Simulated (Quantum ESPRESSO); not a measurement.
# Si/GaAs(110) interfaces, stepped through the in-plane cubic lattice constant, part 3 of 11

Aim: how the results for Si/GaAs(110) interfaces change with the in-plane cubic lattice constant.

Quantum ESPRESSO 7.5; plane-wave DFT, LDA, GBRV ultrasoft pseudopotentials.

So far. Step 2 (Variable-cell relaxation, 5.332 Å):  The last row is no step: it is a fresh SCF in the final cell with a new plane-wave basis, -0 meV from the row before.

## 5. Variable-cell relaxation, 5.332 Å

System of this step: GaAs, held at a = 5.332 Å in the (110) plane. It takes space group Imm2 (No. 44, orthorhombic). Conventional cell: a = 3.770 Å, b = 4.134 Å, c = 5.332 Å, α = 90.00°, β = 90.00°, γ = 90.00°. Nearest to Ga lie 4 As at 2.31 to 2.46 Å. Nearest to As lie 4 Ga at 2.31 to 2.46 Å. Farther neighbours are not listed.

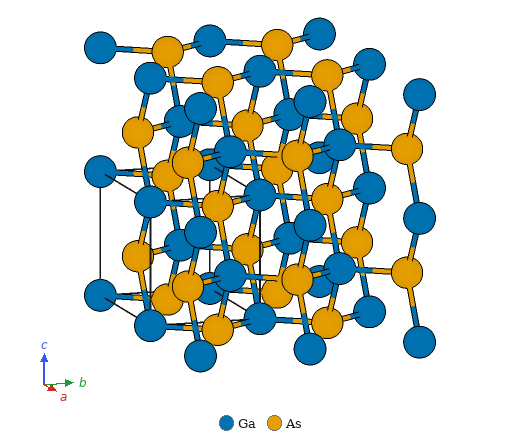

The cell of this step (gallium blue, arsenic orange). 2×2×2 cells are drawn. Some periodic images of atoms are drawn too.

The input, m0.relax.in:

```
&control
  prefix = 'm0.relax'
  outdir = './out'
  pseudo_dir = './pseudo'
  nstep = 70
  forc_conv_thr = 0.0004
  calculation = 'vc-relax'
/
&system
  ibrav = 0
  nat = 4
  ntyp = 2
  ecutwfc = 48
  ecutrho = 240
  occupations = 'smearing'
  smearing = 'fd'
  degauss = 0.002
/
&electrons
  conv_thr = 1e-09
  mixing_beta = 0.4
  electron_maxstep = 120
/
&ions
/
&cell
  cell_dofree = 'z'
  press_conv_thr = 0.4
/
ATOMIC_SPECIES
  Ga  69.7230  ga_lda_v1.4.uspp.F.UPF
  As  74.9216  as_lda_v1.uspp.F.UPF
CELL_PARAMETERS angstrom
  5.33200000000000 0.00000000000000 0.00000000000000
  0.00000000000000 3.77029335728667 0.00000000000000
  0.00000000000000 0.00000000000000 4.13374963692911
ATOMIC_POSITIONS crystal
  Ga  0.000000000000 0.000000000000 0.000000000000
  As  0.250000000000 0.500000000000 0.000000000000
  Ga  0.500000000000 0.500000000000 0.500000000000
  As  0.750000000000 0.000000000000 0.500000000000
K_POINTS automatic
  3 4 4 0 0 0
```

Command:

```sh
$ OMP_NUM_THREADS=1 mpirun -n 4 pw.x -nk 2 -in m0.relax.in > m0.relax.out
```

The log of the run:

```text
[banner, memory and clock lines left out]
Program PWSCF v.7.5 starts

          URL

     Found identity + ( -0.5000 -0.5000  0.5000) symmetry
     This is a supercell, fractional translations are disabled
     Message from routine setup:
     using ibrav=0 with symmetry is DISCOURAGED, use correct ibrav instead

     bravais-lattice index     =            0
     lattice parameter (alat)  =      10.0760  a.u.
     unit-cell volume          =     560.7975 (a.u.)^3
     number of atoms/cell      =            4
     number of atomic types    =            2
     number of electrons       =        48.00
     number of Kohn-Sham states=           29
     kinetic-energy cutoff     =      48.0000  Ry
     charge density cutoff     =     240.0000  Ry
     scf convergence threshold =      1.0E-09
     mixing beta               =       0.4000
     number of iterations used =            8  plain     mixing
     energy convergence thresh.=      1.0E-04
     force convergence thresh. =      4.0E-04
     press convergence thresh. =      4.0E-01
     Exchange-correlation= SLA  PZ   NOGX NOGC
                           (   1   1   0   0   0   0   0)
     nstep                     =           70

     celldm(1)=  10.076020  celldm(2)=   0.000000  celldm(3)=   0.000000
     celldm(4)=   0.000000  celldm(5)=   0.000000  celldm(6)=   0.000000

     crystal axes: (cart. coord. in units of alat)
               a(1) = (   1.000000   0.000000   0.000000 )
               a(2) = (   0.000000   0.707107   0.000000 )
               a(3) = (   0.000000   0.000000   0.775272 )

     reciprocal axes: (cart. coord. in units 2 pi/alat)
               b(1) = (  1.000000  0.000000  0.000000 )
               b(2) = (  0.000000  1.414214  0.000000 )
               b(3) = (  0.000000  0.000000  1.289870 )

     PseudoPot. # 1 for Ga read from file:
     ./pseudo/ga_lda_v1.4.uspp.F.UPF
     Pseudo is Ultrasoft + core correction, Zval = 19.0
     Generated by new atomic code, or converted to UPF format
     Using radial grid of  871 points,  6 beta functions with:
                l(1) =   0
                l(2) =   0
                l(3) =   1
                l(4) =   1
                l(5) =   2
                l(6) =   2
     Q(r) pseudized with  8 coefficients,  rinner =    1.250   1.250   1.250
                                                       1.250   1.250

     PseudoPot. # 2 for As read from file:
     ./pseudo/as_lda_v1.uspp.F.UPF
     Pseudo is Ultrasoft + core correction, Zval =  5.0
     Generated by new atomic code, or converted to UPF format
     Using radial grid of  875 points,  6 beta functions with:
                l(1) =   0
                l(2) =   0
                l(3) =   1
                l(4) =   1
                l(5) =   2
                l(6) =   2
     Q(r) pseudized with  8 coefficients,  rinner =    1.300   1.300   1.300
                                                       1.300   1.300

     atomic species   valence    mass     pseudopotential
     Ga               19.00    69.72300     Ga( 1.00)
     As                5.00    74.92160     As( 1.00)

      4 Sym. Ops. (no inversion) found

   Cartesian axes

     site n.     atom                  positions (alat units)
         1        Ga     tau(   1) = (   0.0000000   0.0000000   0.0000000  )
         2        As     tau(   2) = (   0.2500000   0.3535534   0.0000000  )
         3        Ga     tau(   3) = (   0.5000000   0.3535534   0.3876359  )
         4        As     tau(   4) = (   0.7500000   0.0000000   0.3876359  )

     number of k points=    18  Fermi-Dirac smearing, width (Ry)=  0.0020
                       cart. coord. in units 2pi/alat
        k(    1) = (   0.0000000   0.0000000   0.0000000), wk =   0.0416667
        k(    2) = (   0.0000000   0.0000000   0.3224675), wk =   0.0833333
        k(    3) = (   0.0000000   0.0000000  -0.6449350), wk =   0.0416667
        k(    4) = (   0.0000000   0.3535534   0.0000000), wk =   0.0833333
        k(    5) = (   0.0000000   0.3535534   0.3224675), wk =   0.1666667
        k(    6) = (   0.0000000   0.3535534  -0.6449350), wk =   0.0833333
        k(    7) = (   0.0000000  -0.7071068   0.0000000), wk =   0.0416667
        k(    8) = (   0.0000000  -0.7071068   0.3224675), wk =   0.0833333
        k(    9) = (   0.0000000  -0.7071068  -0.6449350), wk =   0.0416667
        k(   10) = (   0.3333333   0.0000000   0.0000000), wk =   0.0833333
        k(   11) = (   0.3333333   0.0000000   0.3224675), wk =   0.1666667
        k(   12) = (   0.3333333   0.0000000  -0.6449350), wk =   0.0833333
        k(   13) = (   0.3333333   0.3535534   0.0000000), wk =   0.1666667
        k(   14) = (   0.3333333   0.3535534   0.3224675), wk =   0.3333333
        k(   15) = (   0.3333333   0.3535534  -0.6449350), wk =   0.1666667
        k(   16) = (   0.3333333  -0.7071068   0.0000000), wk =   0.0833333
        k(   17) = (   0.3333333  -0.7071068   0.3224675), wk =   0.1666667
        k(   18) = (   0.3333333  -0.7071068  -0.6449350), wk =   0.0833333

     Dense  grid:    35093 G-vectors     FFT dimensions: (  50,  36,  40)

     Smooth grid:    25257 G-vectors     FFT dimensions: (  45,  32,  36)

     Initial potential from superposition of free atoms

     starting charge      45.9996, renormalised to      48.0000
     Starting wfcs are   32 randomized atomic wfcs

     per-process dynamical memory:    45.3 Mb

     Self-consistent Calculation

     iteration #  1     ecut=    48.00 Ry     beta= 0.40
     Davidson diagonalization with overlap
     ethr =  1.00E-02,  avg # of iterations =  3.8

     total energy              =    -904.27377587 Ry
     estimated scf accuracy    <      13.42642872 Ry

     iteration #  2     ecut=    48.00 Ry     beta= 0.40
     Davidson diagonalization with overlap
     ethr =  1.00E-02,  avg # of iterations =  3.0

     total energy              =    -909.50860721 Ry
     estimated scf accuracy    <       1.63001403 Ry

     iteration #  3     ecut=    48.00 Ry     beta= 0.40
     Davidson diagonalization with overlap
     ethr =  3.40E-03,  avg # of iterations =  2.0

     total energy              =    -909.57156243 Ry
     estimated scf accuracy    <       0.17010601 Ry

     iteration #  4     ecut=    48.00 Ry     beta= 0.40
     Davidson diagonalization with overlap
     ethr =  3.54E-04,  avg # of iterations =  2.1

     total energy              =    -909.62181533 Ry
     estimated scf accuracy    <       0.00515612 Ry

     iteration #  5     ecut=    48.00 Ry     beta= 0.40
     Davidson diagonalization with overlap
     ethr =  1.07E-05,  avg # of iterations =  5.4

[...]
iteration # 12     ecut=    48.00 Ry     beta= 0.40
     Davidson diagonalization with overlap
     ethr =  9.82E-12,  avg # of iterations =  4.0

     total energy              =    -909.62874423 Ry
     estimated scf accuracy    <          4.5E-10 Ry

     iteration # 13     ecut=    48.00 Ry     beta= 0.40
     Davidson diagonalization with overlap
     ethr =  9.47E-13,  avg # of iterations =  4.2

     End of self-consistent calculation

          k = 0.0000 0.0000 0.0000 (  3141 PWs)   bands (ev):

   -86.0309 -86.0308 -86.0194 -86.0193 -86.0164 -86.0164  -7.0918  -6.9433
    -6.9403  -6.9333  -6.8839  -6.8827  -6.8677  -6.8438  -6.8355  -6.8151
    -5.3245  -2.3242   0.9983   4.3316   5.5210   7.5951   8.1149   8.3440
     8.4587   8.7762  10.0205  11.4295  11.9984

          k = 0.0000 0.0000 0.3222 (  3155 PWs)   bands (ev):

   -86.0310 -86.0308 -86.0196 -86.0192 -86.0164 -86.0163  -7.0709  -6.9786
    -6.9319  -6.9211  -6.8911  -6.8862  -6.8684  -6.8442  -6.8359  -6.8217
    -4.8575  -2.5509   1.1069   3.5887   4.5774   5.9331   6.4819   8.0665
    10.3905  11.2417  11.2724  12.6061  12.7589

          k = 0.0000 0.0000-0.6445 (  3170 PWs)   bands (ev):

   -86.0311 -86.0311 -86.0194 -86.0194 -86.0164 -86.0164  -7.0302  -7.0302
    -6.9115  -6.9115  -6.9036  -6.9036  -6.8516  -6.8516  -6.8322  -6.8322
    -3.6590  -3.6590   2.1197   2.1197   4.3866   4.3866   6.9885   6.9885
    11.3336  11.3336  14.1258  14.1634  14.1634

          k = 0.0000 0.3536 0.0000 (  3148 PWs)   bands (ev):

   -86.0308 -86.0308 -86.0194 -86.0193 -86.0164 -86.0164  -7.0810  -6.9968
    -6.9313  -6.9194  -6.9024  -6.8779  -6.8607  -6.8402  -6.8389  -6.8262
    -4.7368  -2.2855   1.1865   3.9709   4.8425   5.1031   6.8579   7.2744
     8.8556   9.8588  11.9848  12.0177  13.6270

          k = 0.0000 0.3536 0.3222 (  3136 PWs)   bands (ev):

   -86.0309 -86.0307 -86.0194 -86.0192 -86.0164 -86.0163  -7.0718  -7.0270
    -6.9097  -6.9039  -6.9037  -6.8790  -6.8565  -6.8533  -6.8321  -6.8300
    -4.2994  -2.3409   1.0660   3.7740   4.0729   4.4116   6.2416   6.3265
    10.0576  11.3324  11.6757  13.0341  13.7173

          k = 0.0000 0.3536-0.6445 (  3136 PWs)   bands (ev):

   -86.0309 -86.0309 -86.0193 -86.0193 -86.0163 -86.0163  -7.0581  -7.0581
    -6.8977  -6.8977  -6.8840  -6.8840  -6.8591  -6.8591  -6.8306  -6.8306
    -3.1878  -3.1878   1.7136   1.7136   4.7905   4.7905   5.3812   5.3812
    10.8109  10.8109  11.6163  11.6164  15.2015

          k = 0.0000-0.7071 0.0000 (  3180 PWs)   bands (ev):

   -86.0309 -86.0309 -86.0196 -86.0196 -86.0165 -86.0165  -7.0590  -7.0590
    -6.9110  -6.9110  -6.9040  -6.9040  -6.8408  -6.8408  -6.8362  -6.8362
    -3.2855  -3.2855   2.2519   2.2519   4.5780   4.5780   6.1193   6.1193
     9.9742   9.9742  13.4677  13.4677  13.6813

          k = 0.0000-0.7071 0.3222 (  3144 PWs)   bands (ev):

   -86.0308 -86.0308 -86.0193 -86.0193 -86.0164 -86.0164  -7.0717  -7.0717
    -6.8994  -6.8994  -6.8854  -6.8854  -6.8579  -6.8579  -6.8256  -6.8256
    -2.9517  -2.9517   1.6158   1.6158   4.8666   4.8666   5.2819   5.2819
    10.6324  10.6324  11.0165  11.0165  13.1711

          k = 0.0000-0.7071-0.6445 (  3152 PWs)   bands (ev):

   -86.0308 -86.0308 -86.0194 -86.0194 -86.0164 -86.0164  -7.0847  -7.0847
    -6.8824  -6.8824  -6.8710  -6.8710  -6.8696  -6.8696  -6.8216  -6.8216
    -2.4849  -2.4849   0.7207   0.7207   5.2137   5.2137   5.2470   5.2470
     9.3530   9.3530   9.7207   9.7207  17.6300

          k = 0.3333 0.0000 0.0000 (  3154 PWs)   bands (ev):

   -86.0311 -86.0308 -86.0196 -86.0193 -86.0164 -86.0162  -7.0617  -6.9863
    -6.9267  -6.9254  -6.8979  -6.8876  -6.8730  -6.8529  -6.8304  -6.8202
    -4.8165  -3.4813   2.6233   4.8667   5.3681   6.0261   6.3207   7.3654
     8.8851  10.2435  10.8964  11.7007  13.3198

          k = 0.3333 0.0000 0.3222 (  3147 PWs)   bands (ev):

   -86.0310 -86.0308 -86.0195 -86.0193 -86.0164 -86.0163  -7.0501  -7.0022
    -6.9247  -6.9211  -6.9047  -6.8989  -6.8627  -6.8492  -6.8299  -6.8224
    -4.4063  -3.2991   1.4835   2.9256   5.0819   6.3637   7.3860   7.4035
    10.0872  10.7508  11.8202  12.1679  13.1988

          k = 0.3333 0.0000-0.6445 (  3140 PWs)   bands (ev):

   -86.0309 -86.0309 -86.0193 -86.0193 -86.0163 -86.0163  -7.0319  -7.0319
    -6.9171  -6.9171  -6.9094  -6.9094  -6.8485  -6.8485  -6.8269  -6.8269
    -3.5159  -3.5159   1.0316   1.0316   6.3110   6.3110   7.0801   7.0801
    10.3652  10.3652  12.8904  12.8905  13.1125

          k = 0.3333 0.3536 0.0000 (  3158 PWs)   bands (ev):

   -86.0311 -86.0307 -86.0194 -86.0194 -86.0164 -86.0163  -7.0641  -7.0225
    -6.9221  -6.9201  -6.9099  -6.8965  -6.8539  -6.8424  -6.8331  -6.8250
    -4.2790  -3.1268   1.8885   3.4960   5.0556   5.3029   6.4626   7.1081
     9.3993   9.5584  12.7081  12.8333  13.1399

          k = 0.3333 0.3536 0.3222 (  3161 PWs)   bands (ev):

   -86.0310 -86.0309 -86.0194 -86.0194 -86.0164 -86.0164  -7.0587  -7.0340
    -6.9122  -6.9098  -6.9094  -6.8924  -6.8514  -6.8463  -6.8342  -6.8312
    -3.8900  -2.9296   1.5129   2.7566   3.8439   4.9993   6.1306   6.8444
    11.0430  11.4140  12.2842  12.3649  13.4313

          k = 0.3333 0.3536-0.6445 (  3138 PWs)   bands (ev):

   -86.0308 -86.0308 -86.0193 -86.0193 -86.0163 -86.0163  -7.0521  -7.0521
    -6.9051  -6.9051  -6.8935  -6.8935  -6.8496  -6.8496  -6.8344  -6.8344
    -3.0632  -3.0632   1.2139   1.2139   4.5431   4.5431   6.0829   6.0829
    10.6629  10.6629  13.5262  13.5262  14.8241

          k = 0.3333-0.7071 0.0000 (  3158 PWs)   bands (ev):

   -86.0309 -86.0309 -86.0194 -86.0194 -86.0164 -86.0164  -7.0664  -7.0664
    -6.9126  -6.9126  -6.9124  -6.9124  -6.8323  -6.8323  -6.8320  -6.8320
    -3.1432  -3.1432   1.2828   1.2828   6.2028   6.2028   6.2103   6.2103
     9.1440   9.1440  12.4928  12.4943  12.4943

          k = 0.3333-0.7071 0.3222 (  3156 PWs)   bands (ev):

   -86.0309 -86.0309 -86.0194 -86.0194 -86.0164 -86.0164  -7.0691  -7.0691
    -6.9047  -6.9047  -6.8964  -6.8964  -6.8462  -6.8462  -6.8288  -6.8288
    -2.8314  -2.8314   1.2814   1.2814   4.3074   4.3074   5.8969   5.8969
    10.4599  10.4599  12.7799  12.7799  14.3695

          k = 0.3333-0.7071-0.6445 (  3168 PWs)   bands (ev):

   -86.0310 -86.0310 -86.0194 -86.0194 -86.0165 -86.0165  -7.0743  -7.0743
    -6.8890  -6.8890  -6.8863  -6.8863  -6.8557  -6.8557  -6.8296  -6.8296
    -2.4107  -2.4106   0.9061   0.9061   4.3724   4.3724   4.4880   4.4880
    11.5042  11.5042  11.8576  11.8576  15.8941

     the Fermi energy is     8.4014 ev

!    total energy              =    -909.62874423 Ry
     estimated scf accuracy    <          4.0E-12 Ry
     smearing contrib. (-TS)   =      -0.00005721 Ry
     internal energy E=F+TS    =    -909.62868702 Ry

     The total energy is F=E-TS. E is the sum of the following terms:
     one-electron contribution =    -797.04982984 Ry
     hartree contribution      =     415.42314588 Ry
     xc contribution           =    -157.95217637 Ry
     ewald contribution        =    -370.04982669 Ry

     convergence has been achieved in  13 iterations

     Forces acting on atoms (cartesian axes, Ry/au):

     atom    1 type  1   force =     0.00032307    0.00000000    0.00000000
     atom    2 type  2   force =    -0.00032257    0.00000000    0.00000000
     atom    3 type  1   force =     0.00032167    0.00000000    0.00000000
     atom    4 type  2   force =    -0.00032216    0.00000000    0.00000000

     Total force =     0.000645     Total SCF correction =     0.000008

     Computing stress (Cartesian axis) and pressure

          total   stress  (Ry/bohr**3)                   (kbar)     P=       47.04
   0.00033724   0.00000000   0.00000000           49.61        0.00        0.00
   0.00000000   0.00062250   0.00000000            0.00       91.57        0.00
   0.00000000   0.00000000  -0.00000047            0.00        0.00       -0.07

     XML data file, charge density, pseudopotentials, collected wavefunctions

                                        0.00s GPU  (    3198 calls)
```

The job ended after 68 s (4 MPI ranks of Arm Neoverse V1, shared host; peak memory 0.36 GiB).

The steps of the relaxation:

| step | energy less that of the first step (eV) | largest force (eV/Å) | volume (Å³) |
| --- | --- | --- | --- |
| 1 | 0.0000 | 0.9673 | 83.10 |
| 2 | -0.0644 | 0.4853 | 82.64 |
| 3 | -0.0853 | 0.0520 | 82.30 |
| 4 | -0.0864 | 0.0348 | 82.43 |
| 5 | -0.0876 | 0.0248 | 82.62 |
| 6 | -0.0888 | 0.0085 | 82.91 |
| 7 | -0.0891 | 0.0084 | 83.16 |
| 8 | -0.0892 | 0.0083 | 83.16 |

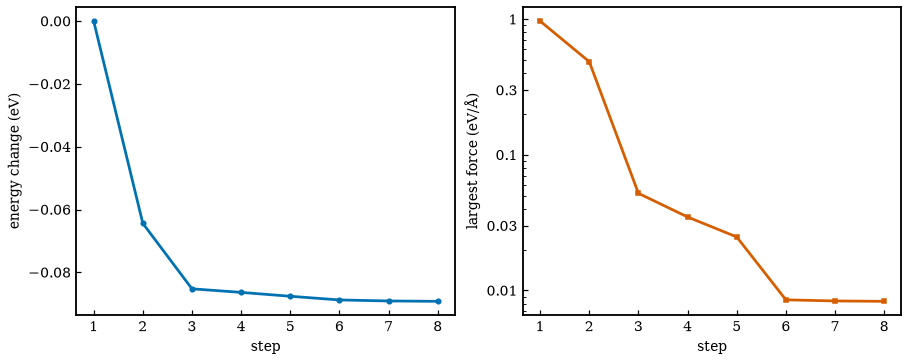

Energy and largest force along the relaxation.

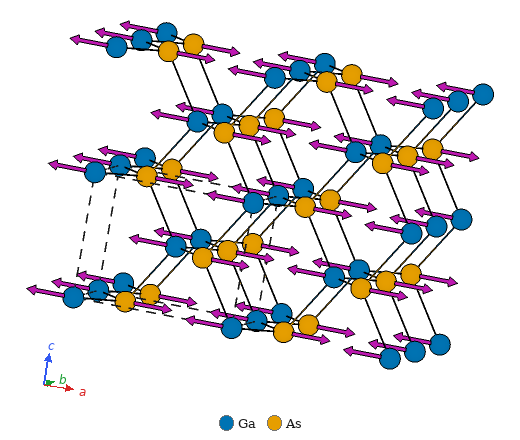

Displacements in the relaxation, exaggerated, measured against the changing cell; the longest in the cell stands for 0.05 Å. 2×2×2 cells are drawn. Some periodic images of atoms are drawn too.

| cell as run | before | after | change |
| --- | --- | --- | --- |
| a (Å) | 5.332 | 5.332 | +0.0 % |
| b (Å) | 3.770 | 3.770 | -0.0 % |
| c (Å) | 4.134 | 4.137 | +0.1 % |
| volume (Å³/atom) | 20.78 | 20.79 | +0.1 % |

The atoms that moved most (Å, as changes of fractional coordinates times the final cell):

| atom | dx | dy | dz | length |
| --- | --- | --- | --- | --- |
| Ga1 | -0.050 | 0.000 | 0.000 | 0.050 |
| As2 | 0.050 | 0.000 | 0.000 | 0.050 |
| As4 | 0.050 | 0.000 | 0.000 | 0.050 |
| Ga3 | -0.050 | 0.000 | 0.000 | 0.050 |

 The last row is no step: it is a fresh SCF in the final cell with a new plane-wave basis, -0 meV from the row before.

This step gave:

| Property | Result |
| --- | --- |
| free energy | -12376.1295 eV |
| energy at zero smearing | -12376.1292 eV |
| Fermi energy | 8.401 eV |

(Part 3 of 11 ends here.)

[Logs are printed without paths, hosts, clocks, repeated set-up lines and the standing remarks that a program may print on its own settings, such as how far it seeks lower states.]

[Hosts, paths, dates, database ids (printed as entryN), source tags and the programs' standing remarks are cut or masked in the printed files.]

[Maps of the electrostatic potential energy from the unnamed code leave out the sawtooth potential of an applied field or a dipole correction, so their vacuum need not be flat; planar profiles and work functions include it.]
